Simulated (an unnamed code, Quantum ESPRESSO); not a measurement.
# Thickness dependence of 1T-MgBr2, part 2 of 7

What does each added layer of 1T-MgBr2 bring in screening, and what does it do to the gap?

Quantum ESPRESSO 7.5; plane-wave DFT, LDA, GBRV ultrasoft pseudopotentials; geometry by the unnamed code with PAW datasets.

So far: Set-up; Relaxation with the unnamed code, 1 layer.

## 3. Ground state, 1 layer: no field

The zero-field run is the reference. tefield and dipfield are on already, so that all runs share k-points and boundary.

Level of this step: plane-wave DFT, LDA, GBRV ultrasoft pseudopotentials (Quantum ESPRESSO 7.5).

n1.f0.in

```
&control
  prefix = 'n1.f0'
  outdir = './out'
  pseudo_dir = './pseudo'
  calculation = 'scf'
  tprnfor = .true.
  tefield = .true.
  dipfield = .true.
/
&system
  ibrav = 0
  nat = 3
  ntyp = 2
  ecutwfc = 40
  ecutrho = 200
  occupations = 'smearing'
  smearing = 'fd'
  degauss = 0.004
  edir = 3
  emaxpos = 0.97
  eopreg = 0.04
  eamp = 0.0
  nbnd = 16
/
&electrons
  conv_thr = 1e-09
  mixing_beta = 0.4
  electron_maxstep = 120
  mixing_mode = 'plain'
/
ATOMIC_SPECIES
  Br  79.9040  br_lda_v1.4.uspp.F.UPF
  Mg  24.3050  mg_lda_v1.4.uspp.F.UPF
CELL_PARAMETERS angstrom
  3.88135694639475 0.00000000000000 -0.00000000000000
  -1.94067847319738 3.36135371673305 0.00000000000000
  -0.00000000000000 0.00000000000000 19.47621236300000
ATOMIC_POSITIONS crystal
  Br  0.666666666667 0.333333333333 0.422622824544
  Mg  -0.000000000000 -0.000000000000 0.499999901540
  Br  0.333333333333 0.666666666667 0.577377273916
K_POINTS automatic
  6 6 1 0 0 0
```

The run is started by

```bash
> OMP_NUM_THREADS=1 mpirun -n 4 pw.x -nk 2 -in n1.f0.in > n1.f0.out
```

Log:

```text
Program PWSCF v.7.5 starts
[citation notice left out]

     Parallel version (MPI & OpenMP), running on       4 processor cores
     Number of MPI processes:                 4
     Threads/MPI process:                     1

     MPI processes distributed on     1 nodes
[...]
Current dimensions of program PWSCF are:
     Max number of different atomic species (ntypx) = 10
     Max number of k-points (npk) =  40000
     Max angular momentum in pseudopotentials (lmaxx) =  4
     Presently no symmetry can be used with electric field

     K-points division:     npool     =       2
     R & G space division:  proc/nbgrp/npool/nimage =       2
     Subspace diagonalization in iterative solution of the eigenvalue problem:
     a serial algorithm will be used

     Parallelization info
     --------------------
     sticks:   dense  smooth     PW     G-vecs:    dense   smooth      PW
     Min         372     297     99                40970    29354    5391
     Max         373     298    100                40987    29361    5392
     Sum         745     595    199                81957    58715   10783

     Using Slab Decomposition

     bravais-lattice index     =            0
     lattice parameter (alat)  =       7.3347  a.u.
     unit-cell volume          =    1714.7425 (a.u.)^3
     number of atoms/cell      =            3
     number of atomic types    =            2
     number of electrons       =        24.00
     number of Kohn-Sham states=           16
     kinetic-energy cutoff     =      40.0000  Ry
     charge density cutoff     =     200.0000  Ry
     scf convergence threshold =      1.0E-09
     mixing beta               =       0.4000
     number of iterations used =            8  plain     mixing
     Exchange-correlation=  SLA  PZ   NOGX NOGC
                           (   1   1   0   0   0   0   0)

     celldm(1)=   7.334702  celldm(2)=   0.000000  celldm(3)=   0.000000
     celldm(4)=   0.000000  celldm(5)=   0.000000  celldm(6)=   0.000000

     crystal axes: (cart. coord. in units of alat)
               a(1) = (   1.000000   0.000000  -0.000000 )
               a(2) = (  -0.500000   0.866025   0.000000 )
               a(3) = (  -0.000000   0.000000   5.017887 )

     reciprocal axes: (cart. coord. in units 2 pi/alat)
               b(1) = (  1.000000  0.577350  0.000000 )
               b(2) = ( -0.000000  1.154701 -0.000000 )
               b(3) = (  0.000000  0.000000  0.199287 )

     PseudoPot. # 1 for Br read from file:
     ./pseudo/br_lda_v1.4.uspp.F.UPF
     Pseudo is Ultrasoft + core correction, Zval =  7.0
     Generated by new atomic code, or converted to UPF format
     Using radial grid of  879 points,  6 beta functions with:
                l(1) =   0
                l(2) =   0
                l(3) =   1
                l(4) =   1
                l(5) =   2
                l(6) =   2
     Q(r) pseudized with  8 coefficients,  rinner =    1.100   1.100   1.100
                                                       1.100   1.100

     PseudoPot. # 2 for Mg read from file:
     ./pseudo/mg_lda_v1.4.uspp.F.UPF
     Pseudo is Ultrasoft, Zval = 10.0
     Generated by new atomic code, or converted to UPF format
     Using radial grid of  821 points,  7 beta functions with:
                l(1) =   0
                l(2) =   0
                l(3) =   0
                l(4) =   1
                l(5) =   1
                l(6) =   2
                l(7) =   2
     Q(r) pseudized with  8 coefficients,  rinner =    1.200   1.200   1.200
                                                       1.200   1.200

     atomic species   valence    mass     pseudopotential
     Br                7.00    79.90400     Br( 1.00)
     Mg               10.00    24.30500     Mg( 1.00)

     No symmetry found

   Cartesian axes

     site n.     atom                  positions (alat units)
         1        Br     tau(   1) = (   0.5000000   0.2886751   2.1206738  )
         2        Mg     tau(   2) = (   0.0000000   0.0000000   2.5089432  )
         3        Br     tau(   3) = (  -0.0000000   0.5773503   2.8972142  )

     number of k points=    20  Fermi-Dirac smearing, width (Ry)=  0.0040
                       cart. coord. in units 2pi/alat
        k(    1) = (   0.0000000   0.0000000   0.0000000), wk =   0.0555556
        k(    2) = (   0.0000000   0.1924501   0.0000000), wk =   0.1111111
        k(    3) = (   0.0000000   0.3849002   0.0000000), wk =   0.1111111
        k(    4) = (   0.0000000  -0.5773503   0.0000000), wk =   0.0555556
        k(    5) = (   0.1666667   0.0962250   0.0000000), wk =   0.1111111
        k(    6) = (   0.1666667   0.2886751   0.0000000), wk =   0.1111111
        k(    7) = (   0.1666667   0.4811252   0.0000000), wk =   0.1111111
        k(    8) = (   0.1666667  -0.4811252   0.0000000), wk =   0.1111111
        k(    9) = (   0.1666667  -0.2886751   0.0000000), wk =   0.1111111
        k(   10) = (   0.1666667  -0.0962250   0.0000000), wk =   0.1111111
[...]
k(   20) = (  -0.5000000  -0.8660254   0.0000000), wk =   0.0555556

     Dense  grid:    81957 G-vectors     FFT dimensions: (  36,  36, 180)

     Smooth grid:    58715 G-vectors     FFT dimensions: (  30,  30, 150)

     Initial potential from superposition of free atoms

     starting charge      23.6998, renormalised to      24.0000

     negative rho (up, down):  5.415E-04 0.000E+00

     Adding external electric field

     Computed dipole along edir(3) :
        Dipole               -0.0000 Ry au,         -0.0000 Debye
        Dipole field         -0.0000 Ry au,

        Potential amp.        0.0000 Ry
        Total length         35.3325 bohr

     Starting wfcs are   13 randomized atomic wfcs +    3 random wfcs

     Self-consistent Calculation

     iteration #  1     ecut=    40.00 Ry     beta= 0.40
     Davidson diagonalization with overlap
     ethr =  1.00E-02,  avg # of iterations =  5.9

     Threshold (ethr) on eigenvalues was too large:
     Diagonalizing with lowered threshold

     Davidson diagonalization with overlap
     ethr =  3.31E-04,  avg # of iterations =  5.0

     negative rho (up, down):  3.282E-04 0.000E+00

     Adding external electric field

     Computed dipole along edir(3) :
        Dipole               -0.0000 Ry au,         -0.0000 Debye
        Dipole field         -0.0000 Ry au,

        Potential amp.        0.0000 Ry
        Total length         35.3325 bohr

     total energy              =    -218.50115088 Ry
     estimated scf accuracy    <       0.07956747 Ry

     iteration #  2     ecut=    40.00 Ry     beta= 0.40
[...]
negative rho (up, down):  2.081E-04 0.000E+00

[...]
Dipole                0.0000 Ry au,          0.0001 Debye
[...]
total energy              =    -218.50267162 Ry
     estimated scf accuracy    <       0.01202433 Ry

     iteration #  3     ecut=    40.00 Ry     beta= 0.40
[...]
negative rho (up, down):  1.414E-04 0.000E+00

[...]
Dipole               -0.0000 Ry au,         -0.0001 Debye
[...]
total energy              =    -218.50360883 Ry
     estimated scf accuracy    <       0.00129940 Ry

     iteration #  4     ecut=    40.00 Ry     beta= 0.40
[...]
negative rho (up, down):  1.068E-04 0.000E+00

[...]
Dipole                0.0000 Ry au,          0.0001 Debye
[...]
total energy              =    -218.50361904 Ry
     estimated scf accuracy    <       0.00021126 Ry

     iteration #  5     ecut=    40.00 Ry     beta= 0.40
[...]
negative rho (up, down):  8.475E-05 0.000E+00

[...]
Dipole               -0.0001 Ry au,         -0.0001 Debye
[...]
total energy              =    -218.50363155 Ry
     estimated scf accuracy    <       0.00000587 Ry

     iteration #  6     ecut=    40.00 Ry     beta= 0.40
[...]
negative rho (up, down):  7.307E-05 0.000E+00

[...]
Dipole                0.0001 Ry au,          0.0002 Debye
[...]
total energy              =    -218.50363247 Ry
     estimated scf accuracy    <       0.00000046 Ry

     iteration #  7     ecut=    40.00 Ry     beta= 0.40
[...]
negative rho (up, down):  6.708E-05 0.000E+00

[...]
Dipole               -0.0000 Ry au,         -0.0001 Debye
[...]
total energy              =    -218.50363259 Ry
     estimated scf accuracy    <       0.00000004 Ry

     iteration #  8     ecut=    40.00 Ry     beta= 0.40
[...]
negative rho (up, down):  6.401E-05 0.000E+00

[...]
Dipole               -0.0000 Ry au,         -0.0000 Debye
[...]
total energy              =    -218.50363259 Ry
     estimated scf accuracy    <       0.00000001 Ry

     iteration #  9     ecut=    40.00 Ry     beta= 0.40
[...]
negative rho (up, down):  6.239E-05 0.000E+00

[...]
Dipole               -0.0000 Ry au,         -0.0000 Debye
[...]
total energy              =    -218.50363260 Ry
     estimated scf accuracy    <          1.1E-09 Ry

     iteration # 10     ecut=    40.00 Ry     beta= 0.40
[...]
negative rho (up, down):  6.032E-05 0.000E+00

[...]
Dipole               -0.0000 Ry au,         -0.0000 Debye
[...]
End of self-consistent calculation

          k = 0.0000 0.0000 0.0000 (  7365 PWs)   bands (ev):

   -78.0091 -45.4379 -45.4355 -45.4355 -18.0715 -17.5781  -7.2960  -4.9591
    -4.8549  -4.8549  -4.5392  -4.5392  -0.0211   1.2280   2.7179   2.7527

          k = 0.0000 0.1925 0.0000 (  7349 PWs)   bands (ev):

   -78.0090 -45.4378 -45.4361 -45.4357 -17.9568 -17.5196  -7.2068  -5.7703
    -5.2249  -5.0870  -4.8191  -4.6180   0.8542   2.0378   2.8840   2.9764

          k = 0.0000 0.3849 0.0000 (  7333 PWs)   bands (ev):

   -78.0090 -45.4376 -45.4374 -45.4360 -17.6945 -17.4144  -7.4007  -6.8420
    -5.7910  -5.4504  -4.8960  -4.8200   1.0752   2.0591   3.0634   3.8043

          k = 0.0000-0.5774 0.0000 (  7324 PWs)   bands (ev):

   -78.0090 -45.4381 -45.4375 -45.4361 -17.5227 -17.3906  -7.7849  -7.1960
    -5.6438  -5.6055  -5.0540  -4.9240   0.6866   2.0675   2.7616   4.0362

          k = 0.1667 0.0962 0.0000 (  7349 PWs)   bands (ev):

   -78.0090 -45.4378 -45.4361 -45.4357 -17.9568 -17.5196  -7.2068  -5.7703
    -5.2249  -5.0870  -4.8191  -4.6180   0.8542   2.0377   2.8837   2.9763

          k = 0.1667 0.2887 0.0000 (  7353 PWs)   bands (ev):

   -78.0090 -45.4377 -45.4370 -45.4360 -17.7671 -17.4369  -7.2245  -6.4522
    -5.9943  -5.2341  -5.0946  -4.7848   1.6040   2.7313   2.8261   3.5618

[...]
the Fermi energy is    -2.5439 ev

!    total energy              =    -218.50363260 Ry
     estimated scf accuracy    <          3.7E-10 Ry
     smearing contrib. (-TS)   =       0.00000000 Ry
     internal energy E=F+TS    =    -218.50363260 Ry

     The total energy is F=E-TS. E is the sum of the following terms:
     one-electron contribution =    -683.73411092 Ry
     hartree contribution      =     339.67759018 Ry
     xc contribution           =     -68.13857758 Ry
     ewald contribution        =     193.69146572 Ry
     electric field correction =       0.00000000 Ry

     convergence has been achieved in  10 iterations

     negative rho (up, down):  6.032E-05 0.000E+00

     Forces acting on atoms (cartesian axes, Ry/au):

     atom    1 type  1   force =     0.00000002    0.00000000    0.01301617
     atom    2 type  2   force =    -0.00000001    0.00000001   -0.00000021
     atom    3 type  1   force =    -0.00000001   -0.00000002   -0.01301596

     Total force =     0.018408     Total SCF correction =     0.000050

[...]
=------------------------------------------------------------------------------=
   JOB DONE.
=------------------------------------------------------------------------------=
```

Read from the output:

```
free energy                          : -2972.8934 eV
Fermi energy                         : -2.544 eV
dipole along the normal              : 0 e·Å
valence top, on the run's zero       : -4.539 eV
conduction bottom, on the run's zero : -0.02107 eV
gap by band count                    : 4.518 eV
```

The run needed 10 iterations to bring the estimated error under 1e-09 Ry; the largest force on any atom, held or free, is 0.33 eV/Å.

## 4. Potential by pp.x, 1 layer

The vacuum level is read from the electrostatic potential (plot_num = 11), averaged over planes.

n1.f0.pot.in

```
&inputpp
  prefix = 'n1.f0'
  outdir = './out'
  filplot = 'n1.f0.pot.dat'
  plot_num = 11
/
```

The run is started by

```bash
> OMP_NUM_THREADS=1 mpirun -n 4 pp.x -in n1.f0.pot.in > n1.f0.pot.out
```

Log:

```text
[banner, memory and clock lines left out]
Program POST-PROC v.7.5 starts

          URL

     ./out/n1.f0.save/

     IMPORTANT: XC functional enforced from input :
     Exchange-correlation= PZ
                           (   1   1   0   0   0   0   0)
     Any further DFT definition will be discarded
     Please, verify this is what you really want

     negative rho (up, down):  6.032E-05 0.000E+00

     Adding external electric field

     Computed dipole along edir(3) :
        Dipole               -0.0000 Ry au,         -0.0000 Debye
        Dipole field         -0.0000 Ry au,

        Potential amp.        0.0000 Ry
        Total length         35.3325 bohr

     Calling punch_plot, plot_num =  11

     Adding external electric field

     Computed dipole along edir(3) :
        Dipole               -0.0000 Ry au,         -0.0000 Debye
        Dipole field         -0.0000 Ry au,

        Potential amp.        0.0000 Ry
        Total length         35.3325 bohr

     Writing data to file  n1.f0.pot.dat
     Message from routine chdens:
     namelist plot not found or invalid, exiting
```

Numbers from this step:

* slope of the potential above: -3.85e-5 eV/Å
* upper vacuum line continued to the top atoms, over the valence top: 7.623 eV
* slope of the potential below: -6.73e-6 eV/Å
* lower vacuum line continued to the bottom atoms, over the valence top: 7.623 eV
* vacuum level at the upper face over the valence top of the mesh: 7.623 eV
* vacuum level at the lower face over the valence top of the mesh: 7.623 eV

Electrostatic potential energy of an electron, with the sawtooth; zero at the highest filled level of the SCF mesh. The potential energy, planar mean by z:

```tsv
z (Å)	potential energy, planar mean (eV)
0	7.62
1	7.62
2	7.62
3	7.62
4	7.62
5	7.62
6	7.59
7	6.75
8	6.78
9	-0.273
10	-2.82
11	5.48
12	3.72
13	7.47
14	7.62
15	7.62
16	7.62
17	7.62
18	7.62
19	7.62
```

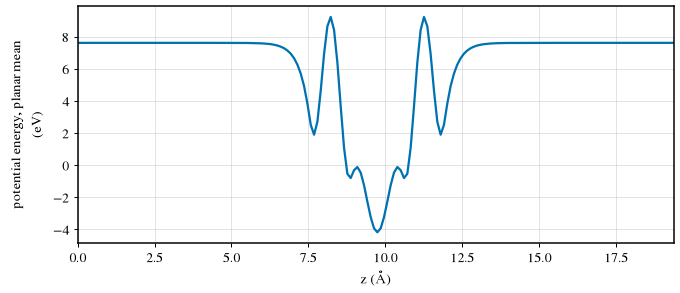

Potential energy, planar mean, plotted against z.

## 5. SCF with pw.x, 1 layer: field 0.1 V/Å

eamp is the field in Hartree atomic units (1 a.u. = 51.42 V/Å). With dipfield on, it is the field in the vacuum beside an isolated sheet. The run starts from the density of the one before.

n1.f1.in is the input of step 3 with these lines changed:

```diff
@@ -1,3 +1,3 @@
 &control
-  prefix = 'n1.f0'
+  prefix = 'n1.f1'
   outdir = './out'
@@ -21,3 +21,3 @@
   eopreg = 0.04
-  eamp = 0.0
+  eamp = 0.00194469
   nbnd = 16
@@ -29,2 +29,3 @@
   mixing_mode = 'plain'
+  startingpot = 'file'
 /
```

The run is started by

```bash
> cp -r out/n1.f0.save out/n1.f1.save
> OMP_NUM_THREADS=1 mpirun -n 4 pw.x -nk 2 -in n1.f1.in > n1.f1.out
```

Log:

```text
[banner, memory and clock lines left out]
Program PWSCF v.7.5 starts
[...]
number of electrons       =        24.00
     number of Kohn-Sham states=           16
     kinetic-energy cutoff     =      40.0000  Ry
     charge density cutoff     =     200.0000  Ry
[...]
number of k points=    20  Fermi-Dirac smearing, width (Ry)=  0.0040
[...]
Dense  grid:    81957 G-vectors     FFT dimensions: (  36,  36, 180)
[...]
The initial density is read from file :
[...]
negative rho (up, down):  6.032E-05 0.000E+00
[...]
Starting wfcs are   13 randomized atomic wfcs +    3 random wfcs
[...]
negative rho (up, down):  6.018E-05 0.000E+00
[...]
estimated scf accuracy    <       0.00143950 Ry
[...]
negative rho (up, down):  6.020E-05 0.000E+00
[...]
estimated scf accuracy    <       0.00066497 Ry
[...]
negative rho (up, down):  6.024E-05 0.000E+00
[...]
estimated scf accuracy    <       0.00000155 Ry
[...]
negative rho (up, down):  6.025E-05 0.000E+00
[...]
estimated scf accuracy    <       0.00000033 Ry
[...]
negative rho (up, down):  6.028E-05 0.000E+00
[...]
estimated scf accuracy    <       0.00000002 Ry
[...]
negative rho (up, down):  6.028E-05 0.000E+00
[...]
Computed dipole along edir(3) :
        Dipole                0.0597 Ry au,          0.1516 Debye
        Dipole field          0.0004 Ry au,
        E field amplitude [Ha a.u.]:  1.9447E-03
        Potential amp.        0.1065 Ry
        Total length         35.3325 bohr
[...]
the Fermi energy is    -2.5383 ev
!    total energy              =    -218.50374860 Ry
     estimated scf accuracy    <          4.7E-10 Ry
     smearing contrib. (-TS)   =       0.00000000 Ry
     internal energy E=F+TS    =    -218.50374860 Ry
[...]
one-electron contribution =    -683.73376491 Ry
     hartree contribution      =     339.67730578 Ry
     xc contribution           =     -68.13854926 Ry
     ewald contribution        =     193.69146572 Ry
     electric field correction =      -0.00020593 Ry
     convergence has been achieved in   6 iterations
     negative rho (up, down):  6.028E-05 0.000E+00
[...]
Total force =     0.018536     Total SCF correction =     0.000051
[...]
```

This step gave:

```
free energy                          : -2972.8949 eV
Fermi energy                         : -2.538 eV
dipole along the normal              : 0.03156 e·Å
valence top, on the run's zero       : -4.522 eV
conduction bottom, on the run's zero : -0.008466 eV
gap by band count                    : 4.513 eV
```

## 6. Electrostatic potential, 1 layer

n1.f1.pot.in

```
&inputpp
  prefix = 'n1.f1'
  outdir = './out'
  filplot = 'n1.f1.pot.dat'
  plot_num = 11
/
```

The run is started by

```bash
> OMP_NUM_THREADS=1 mpirun -n 4 pp.x -in n1.f1.pot.in > n1.f1.pot.out
```

Numbers from this step:

- slope of the potential above: 0.09996 eV/Å
- upper vacuum line continued to the top atoms, over the valence top: 7.553 eV
- slope of the potential below: 0.09999 eV/Å
- lower vacuum line continued to the bottom atoms, over the valence top: 7.689 eV

The slope in the vacuum is 0.100 eV/Å for an applied 0.10 V/Å, as it should be.

(Part 2 of 7 ends here.)

[Logs are printed without paths, hosts, clocks, repeated set-up lines and the standing remarks that a program may print on its own settings, such as how far it seeks lower states.]

[Hosts, paths, dates, database ids (printed as entryN), source tags and the programs' standing remarks are cut or masked in the printed files.]

[Maps of the electrostatic potential energy from the unnamed code leave out the sawtooth potential of an applied field or a dipole correction, so their vacuum need not be flat; planar profiles and work functions include it.]
